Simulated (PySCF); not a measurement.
Run report: CH6O3Si, geometry relaxation

The run: geometry relaxation of CH6O3Si. Method and program: PBE0-D3(BJ)/def2-SVP geometry optimisation, gas phase (PySCF 2.14.0).

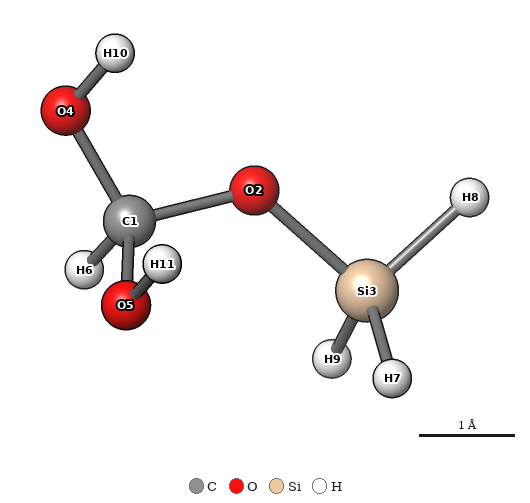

Figure 1. The starting structure (ball-and-stick view, seen at a tilt; atoms are numbered from 1 in the order of the input). Bond lengths as drawn: C–H 1.11 Å, C–O 1.36 to 1.40 Å, H–O 0.94 to 0.97 Å, H–Si 1.43 to 1.48 Å and O–Si 1.64 Å.

## The input
```
{"job": {"xc": "PBE0", "basis": "def2-SVP", "d3": "d3bj", "grid": 2, "kind": "geom", "shake": 0.01}, "charge": 0, "multiplicity": 1}
C     -0.197328    -0.796499     0.654127
O     -0.180272     0.555427     0.302583
Si    -0.316675     1.169126    -1.213682
O     -0.102953    -0.875706     2.013637
O      0.762584    -1.494221    -0.015595
H     -1.169252    -1.230215     0.349075
H      0.805120     0.685389    -2.050364
H     -0.155442     2.583319    -0.860889
H     -1.580530     0.805001    -1.781010
H      0.541193    -0.274158     2.351370
H      1.626243    -1.155965     0.261047
```

The first line tells a small driver script what to run in PySCF; the rest is the geometry in Å.

Command:
```bash
OMP_NUM_THREADS=1 python <driver script> task.json out
```

## Output
```
step   0  E = -556.20289241  max force = 0.022849
step   1  E = -556.21014718  max force = 0.006198
step   2  E = -556.21056795  max force = 0.003016
step   3  E = -556.21093901  max force = 0.003386
step   4  E = -556.21120635  max force = 0.004530
step   5  E = -556.21139499  max force = 0.003165
step   6  E = -556.21160802  max force = 0.001808
step   7  E = -556.21170999  max force = 0.002409
step   8  E = -556.21189453  max force = 0.003528
step   9  E = -556.21201412  max force = 0.002830
step  10  E = -556.21213568  max force = 0.001131
step  11  E = -556.21219779  max force = 0.001159
step  12  E = -556.21224065  max force = 0.001157
step  13  E = -556.21225153  max force = 0.000695
step  14  E = -556.21225584  max force = 0.000191
optimisation converged
```

## Trajectory as extended XYZ (Å, eV, eV/Å), 10 of the 15 frames kept, from step=0 to step=14
```
11
Properties=species:S:1:pos:R:3:forces:R:3 step=0 energy=-15135.05161
C    -0.1973   -0.7965    0.6541   -0.7132   0.6430   0.0877
O    -0.1803    0.5554    0.3026    0.2673  -0.6495   1.1750
Si   -0.3167    1.1691   -1.2137    1.1220   0.4226   0.1744
O    -0.1029   -0.8757    2.0136   -0.9566  -1.1659   0.0314
O     0.7626   -1.4942   -0.0156    0.5469  -0.3345  -0.3233
H    -1.1692   -1.2302    0.3491    0.1264  -0.1942   0.1781
H     0.8051    0.6854   -2.0504    0.0989   0.0305  -0.3341
H    -0.1554    2.5833   -0.8609   -0.1229   0.5839  -0.4307
H    -1.5805    0.8050   -1.7810   -1.0966  -0.1961  -0.6314
H     0.5412   -0.2742    2.3514    0.7705   0.9124   0.1428
H     1.6262   -1.1560    0.2611   -0.0426  -0.0521  -0.0696
11
Properties=species:S:1:pos:R:3:forces:R:3 step=2 energy=-15135.26047
C    -0.2383   -0.8034    0.6800   -0.0122  -0.1092  -0.0295
O    -0.1111    0.5519    0.3885    0.0317   0.1551  -0.0329
Si   -0.2143    1.2036   -1.1586   -0.0199  -0.0367   0.0392
O    -0.0363   -0.9505    2.0311    0.0769  -0.0444  -0.0007
O     0.6241   -1.5627   -0.0931   -0.0566   0.0292   0.0155
H    -1.2472   -1.1781    0.4296   -0.0133   0.0250   0.0212
H     0.9316    0.7838   -2.0144    0.0072   0.0175  -0.0123
H    -0.1860    2.6770   -0.9611    0.0086   0.0050   0.0095
H    -1.5009    0.7956   -1.7975    0.0148  -0.0362  -0.0139
H     0.4891   -0.1920    2.3171   -0.0537   0.0093  -0.0107
H     1.5273   -1.3526    0.1789    0.0165  -0.0145   0.0146
11
Properties=species:S:1:pos:R:3:forces:R:3 step=3 energy=-15135.27057
C    -0.2539   -0.7872    0.6902   -0.1172   0.0590   0.0099
O    -0.1085    0.5724    0.4026    0.0314  -0.1217   0.1741
Si   -0.1960    1.1955   -1.1511   -0.0488  -0.0069  -0.1098
O     0.0131   -0.9533    2.0282    0.0318  -0.0872  -0.0528
O     0.5484   -1.5592   -0.1277    0.0783   0.0257  -0.0105
H    -1.2854   -1.1259    0.4832    0.0031   0.0048   0.0250
H     1.0083    0.8558   -1.9604    0.0207   0.0053  -0.0210
H    -0.2632    2.6646   -0.9481   -0.0276   0.0583  -0.0514
H    -1.4236    0.6836   -1.8381    0.0599   0.0320   0.0232
H     0.5311   -0.1874    2.3014   -0.0008   0.0802   0.0288
H     1.4679   -1.3865    0.1202   -0.0308  -0.0496  -0.0156
11
Properties=species:S:1:pos:R:3:forces:R:3 step=5 energy=-15135.28298
C    -0.2786   -0.7644    0.7101   -0.0534   0.1627   0.0333
O    -0.1118    0.5990    0.4387   -0.0269  -0.1576   0.1213
Si   -0.1648    1.1879   -1.1338    0.0174   0.0087  -0.1282
O     0.1101   -0.9732    2.0120    0.0457  -0.0613  -0.0285
O     0.4237   -1.5424   -0.1892    0.0737  -0.0203  -0.0524
H    -1.3370   -1.0568    0.5847   -0.0013  -0.0103   0.0109
H     1.1235    0.9791   -1.8570    0.0082  -0.0089   0.0122
H    -0.4028    2.6474   -0.9797   -0.0266   0.0189  -0.0293
H    -1.2706    0.5298   -1.8927    0.0013   0.0552   0.0262
H     0.5826   -0.1775    2.2840   -0.0150   0.0468   0.0199
H     1.3638   -1.4564    0.0234   -0.0230  -0.0341   0.0146
11
Properties=species:S:1:pos:R:3:forces:R:3 step=6 energy=-15135.28878
C    -0.2789   -0.7622    0.7118    0.0930   0.0078  -0.0261
O    -0.1215    0.6010    0.4507   -0.0800   0.0267  -0.0914
Si   -0.1612    1.1916   -1.1306    0.0796   0.0090   0.0431
O     0.1586   -0.9877    1.9957    0.0739   0.0236   0.0407
O     0.4053   -1.5335   -0.2120   -0.0620   0.0006  -0.0324
H    -1.3392   -1.0586    0.6139   -0.0158   0.0167  -0.0127
H     1.1458    0.9982   -1.8255   -0.0195  -0.0051   0.0136
H    -0.4312    2.6510   -1.0041    0.0116  -0.0296   0.0359
H    -1.2486    0.5317   -1.9042   -0.0443  -0.0215  -0.0113
H     0.5651   -0.1619    2.2886   -0.0474  -0.0297  -0.0001
H     1.3439   -1.4970    0.0161    0.0108   0.0015   0.0406
11
Properties=species:S:1:pos:R:3:forces:R:3 step=8 energy=-15135.29657
C    -0.2653   -0.7563    0.7076    0.0492  -0.1814  -0.0712
O    -0.1544    0.6086    0.4546   -0.0404   0.1119  -0.1635
Si   -0.1569    1.1953   -1.1325   -0.0005  -0.0016   0.1646
O     0.2791   -1.0000    1.9503    0.0241   0.0511  -0.0217
O     0.3783   -1.5133   -0.2581   -0.0581   0.0382   0.0832
H    -1.3280   -1.0638    0.6686   -0.0161   0.0395   0.0141
H     1.1710    1.0177   -1.7857   -0.0093  -0.0085  -0.0259
H    -0.4522    2.6493   -1.0038    0.0349  -0.0115   0.0291
H    -1.2309    0.5386   -1.9289    0.0031  -0.0353  -0.0230
H     0.4921   -0.1335    2.3179   -0.0149  -0.0235   0.0238
H     1.3054   -1.5700    0.0106    0.0280   0.0212  -0.0094
11
Properties=species:S:1:pos:R:3:forces:R:3 step=9 energy=-15135.29983
C    -0.2576   -0.7597    0.7040    0.0111  -0.1455  -0.0357
O    -0.1729    0.6065    0.4474   -0.0078   0.0808  -0.0917
Si   -0.1603    1.1966   -1.1349   -0.0292  -0.0070   0.1204
O     0.3157   -0.9963    1.9365    0.0058   0.0176  -0.0561
O     0.3830   -1.5095   -0.2665   -0.0324   0.0209   0.1102
H    -1.3187   -1.0763    0.6830   -0.0047   0.0247   0.0114
H     1.1642    1.0028   -1.7893    0.0013  -0.0051  -0.0294
H    -0.4315    2.6526   -0.9891    0.0218   0.0057   0.0023
H    -1.2433    0.5585   -1.9379    0.0240  -0.0135  -0.0133
H     0.4517   -0.1299    2.3378   -0.0109  -0.0005   0.0178
H     1.3079   -1.5726    0.0095    0.0209   0.0221  -0.0359
11
Properties=species:S:1:pos:R:3:forces:R:3 step=11 energy=-15135.30482
C    -0.2523   -0.7725    0.7064   -0.0028   0.0294   0.0384
O    -0.2134    0.5973    0.4373    0.0110  -0.0282   0.0596
Si   -0.1648    1.1962   -1.1327   -0.0137   0.0005  -0.0524
O     0.3748   -0.9841    1.9171    0.0038  -0.0313  -0.0285
O     0.3759   -1.5131   -0.2700    0.0078  -0.0391   0.0215
H    -1.3086   -1.1059    0.7246    0.0074  -0.0017  -0.0097
H     1.1575    0.9757   -1.7861    0.0104   0.0000   0.0033
H    -0.3902    2.6570   -0.9672   -0.0128   0.0146  -0.0224
H    -1.2444    0.5881   -1.9658    0.0117   0.0228   0.0100
H     0.3889   -0.1341    2.3714   -0.0149   0.0165   0.0058
H     1.3146   -1.5319   -0.0344   -0.0080   0.0165  -0.0256
11
Properties=species:S:1:pos:R:3:forces:R:3 step=12 energy=-15135.30599
C    -0.2519   -0.7752    0.7119    0.0069   0.0595   0.0308
O    -0.2295    0.5956    0.4381    0.0040  -0.0352   0.0343
Si   -0.1634    1.1955   -1.1308    0.0095   0.0028  -0.0511
O     0.4071   -0.9794    1.9063   -0.0102  -0.0177  -0.0022
O     0.3592   -1.5159   -0.2728    0.0092  -0.0342  -0.0215
H    -1.3059   -1.1133    0.7528    0.0037  -0.0029  -0.0009
H     1.1678    0.9757   -1.7685    0.0036   0.0005   0.0124
H    -0.3904    2.6576   -0.9728   -0.0118   0.0016  -0.0081
H    -1.2287    0.5904   -1.9822   -0.0073   0.0123   0.0072
H     0.3681   -0.1453    2.3883   -0.0044   0.0028   0.0069
H     1.3056   -1.5131   -0.0700   -0.0032   0.0104  -0.0077
11
Properties=species:S:1:pos:R:3:forces:R:3 step=14 energy=-15135.30640
C    -0.2503   -0.7738    0.7143   -0.0066   0.0089  -0.0027
O    -0.2276    0.5962    0.4400    0.0098  -0.0023  -0.0008
Si   -0.1618    1.1940   -1.1317    0.0015  -0.0006  -0.0001
O     0.4109   -0.9816    1.9064    0.0014   0.0063   0.0008
O     0.3558   -1.5164   -0.2733   -0.0007  -0.0032  -0.0026
H    -1.3042   -1.1118    0.7572   -0.0017  -0.0005  -0.0017
H     1.1720    0.9727   -1.7632   -0.0020   0.0010   0.0018
H    -0.3928    2.6564   -0.9808    0.0001  -0.0027   0.0036
H    -1.2286    0.5907   -1.9815   -0.0037  -0.0040  -0.0009
H     0.3597   -0.1538    2.3986   -0.0015  -0.0052   0.0009
H     1.3051   -1.5000   -0.0855    0.0033   0.0022   0.0017
```

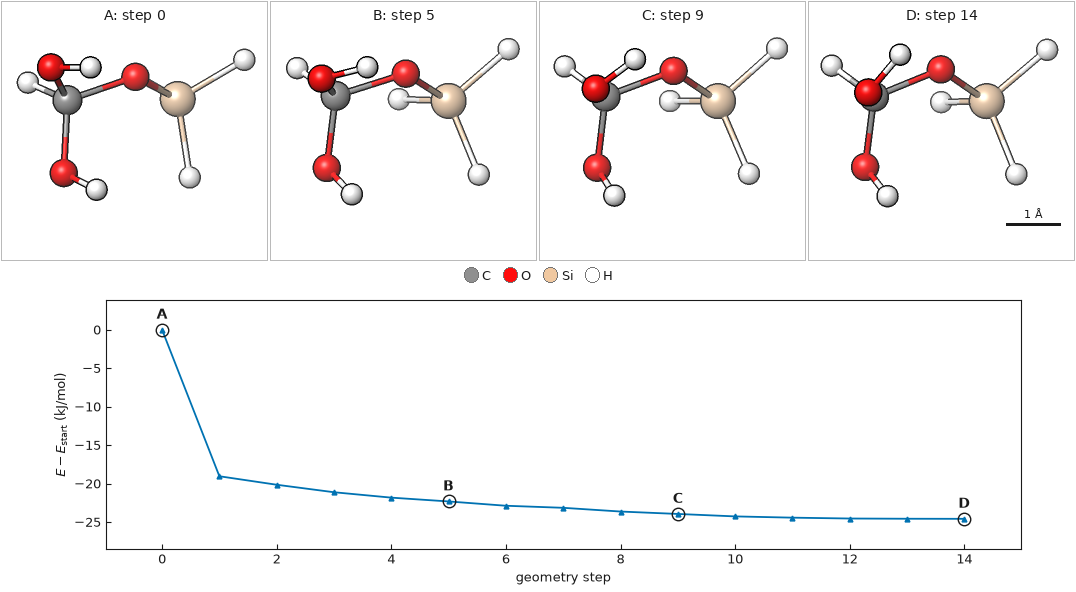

Figure 2. Frames of the relaxation (ball-and-stick view, seen at a tilt) above the curves, on which the letters mark them (steps are counted from 0).

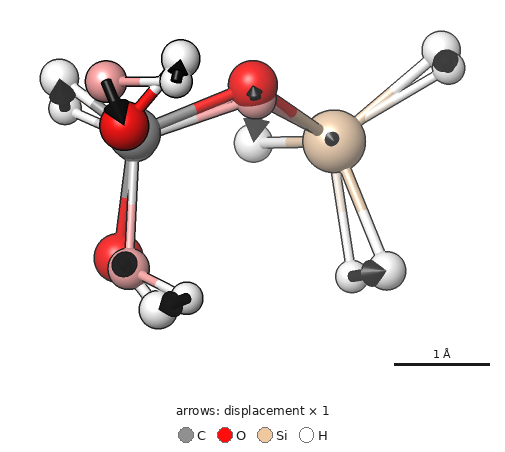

Figure 3. Start (faint) and end (solid) with the displacements as black arrows, at true length (ball-and-stick view, seen at a tilt). The two geometries are laid on each other by the best rigid fit. After 14 geometry steps the energy has fallen by 24.6 kJ/mol. The largest force component goes from 1.2 to 0.0098 eV/Å. O4 moves most after the best rigid fit: 0.55 Å. By element the largest moves are O 0.55 Å, H 0.54 Å, Si 0.13 Å, C 0.07 Å. Among the contacts that change: Si3–H9 1.432 → 1.491 Å, O2–Si3 1.641 → 1.683 Å, Si3–H8 1.466 → 1.488 Å, O4–H10 0.944 → 0.964 Å. Among the angles that change: O2–Si3–H8 97.4° → 104.4°, H8–Si3–H9 115.9° → 110.1°, O4–C1–O5 114.3° → 109.1°. (Atoms are counted from 1 in the order of the input.)

## Key numbers

| quantity | value |
| --- | --- |
| outcome | converged |
| total energy | −556.212256 hartree |
| dipole moment | 1.11 D |
| point group | C1 |
| hardware | 1 CPU thread, shared host |
| wall time | 100 s |
| peak memory | 0.56 GiB |

Hardware used: one thread of Arm Neoverse V1. The machine was shared with other jobs.
